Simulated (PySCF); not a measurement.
# SnO (tin(ii) oxide): B3LYP/STO-6G

What is the vertical singlet–triplet gap of SnO (tin(ii) oxide) at B3LYP/STO-6G? 

The results are computed with PySCF 2.14.0.

15 further runs of the same task are left out: 6 that didn't finish, 9 set aside as unsound or not needed.

**1. The structure to begin with**

The species is SnO (2 atoms), meant as a singlet with charge 0. As SMILES, `[O]=[Sn]`. The shape is that of a PBE0-D4/def2-TZVP optimisation.

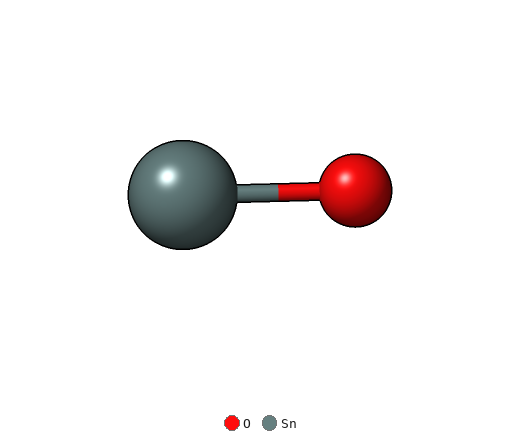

Viewed from a chosen angle; oxygen red, tin teal.

**2. A single-point energy at B3LYP/STO-6G**

Contents of mol.xyz:

```xyz
2
OSn
O      0.000000     0.000000    -0.007080
Sn     0.000000     0.000000     1.810660
```

Contents of calc.py:

```python
from pyscf import gto, dft

system = gto.M(
    atom='mol.xyz',
    max_memory=1860,
    verbose=3,
    basis='sto-6g',
    charge=0,
)

mf = dft.RKS(system, xc='b3lyp')
mf.conv_tol = 1e-10
mf.grids.level = 5
mf.kernel()
if not mf.converged:
    mf = mf.newton().run(mf.mo_coeff, mf.mo_occ)

e_tot = mf.e_tot
print('E = %.10f Eh' % e_tot)
```

On the command line:

```
$ OMP_NUM_THREADS=1 python calc.py
```

The log of the run:

```text
converged SCF energy = -6071.32649975145
E = -6071.3264997515 Eh
```

Wall time 5.1 s (1 thread of Arm Neoverse V1, shared host); peak memory 0.23 GiB.

**3. The triplet, same level**

Changes to mol.xyz since step 2:

```diff
@@ -1,3 +1,3 @@
 2
-OSn
+
 O      0.000000     0.000000    -0.007080
```

Contents of calc.py:

```python
from pyscf import gto, dft

system = gto.M(
    atom='mol.xyz',
    verbose=4,
    max_memory=1860,
    basis='sto-6g',
    spin=2,
    charge=0,
)

calc0 = dft.UKS(system, xc='b3lyp')
calc0.grids.level = 5
calc0.conv_tol = 1e-10
calc0.kernel()
if not calc0.converged:
    calc0 = calc0.newton().run(calc0.mo_coeff, calc0.mo_occ)

etot = calc0.e_tot
print('Final energy', etot)
```

On the command line:

```
$ OMP_NUM_THREADS=1 python calc.py
```

The log of the run:

```text
PySCF version 2.14.0

[INPUT] num. atoms = 2
[INPUT] num. electrons = 58
[INPUT] charge = 0
[INPUT] spin (= nelec alpha-beta = 2S) = 2
[INPUT] symmetry False subgroup None
[INPUT] Mole.unit = angstrom
[INPUT] Symbol           X                Y                Z      unit          X                Y                Z       unit  Magmom
[INPUT]  1 O      0.000000000000   0.000000000000  -0.007080000000 AA    0.000000000000   0.000000000000  -0.013379260962 Bohr   0.0
[INPUT]  2 Sn     0.000000000000   0.000000000000   1.810660000000 AA    0.000000000000   0.000000000000   3.421651504705 Bohr   0.0

nuclear repulsion = 116.447283092191
number of shells = 14
number of NR pGTOs = 192
number of NR cGTOs = 32
basis = sto-6g
ecp = {}

[... 32 lines left out ...]
[... the frontier-level lines of each cycle are left out ...]
[... 9 lines left out ...]
[... 11 lines left out ...]
[... 11 lines left out ...]
[... 11 lines left out ...]
[... 11 lines left out ...]
[... 5 lines left out ...]

cycle= 11 E= -6071.21349535341  delta_E= -3.02e-07  |g|= 1.26e-05  |ddm|= 0.00135


cycle= 12 E= -6071.21349535402  delta_E= -6.19e-10  |g|= 4.5e-06  |ddm|= 9.58e-05


cycle= 13 E= -6071.21349535407  delta_E= -4.73e-11  |g|= 5.18e-07  |ddm|= 2.44e-05


Extra cycle  E= -6071.21349535407  delta_E= 1.82e-12  |g|= 1.6e-06  |ddm|= 3.6e-06
converged SCF energy = -6071.21349535407  <S^2> = 2.0074134  2S+1 = 3.0049382
Final energy -6071.21349535407
```

Wall time 7.8 s (1 thread of Arm Neoverse V1, shared host); peak memory 0.23 GiB.

**4. What came out**

At B3LYP/STO-6G:

```
                                        quantity           value
                           singlet: total energy  -6071.32650 Eh
                          singlet: dipole moment          0.96 D
                            singlet: HOMO energy        -3.41 eV
                            singlet: LUMO energy         1.73 eV
                          singlet: HOMO–LUMO gap         5.14 eV
                           triplet: total energy  -6071.21350 Eh
                          triplet: dipole moment          1.58 D
     triplet: HOMO energy (highest over α and β)        -0.26 eV
                                   triplet: ⟨S²⟩           2.007
vertical energy of the triplet above the singlet        3.075 eV
```

**Reading.** At this shape the triplet lies 3.08 eV (71 kcal/mol) above the singlet. In a minimal basis such a difference can be off by several eV, whatever the method. Relativity is left out (singlet) although the molecule holds a heavy atom. Relativity is left out (triplet) although the molecule holds a heavy atom.
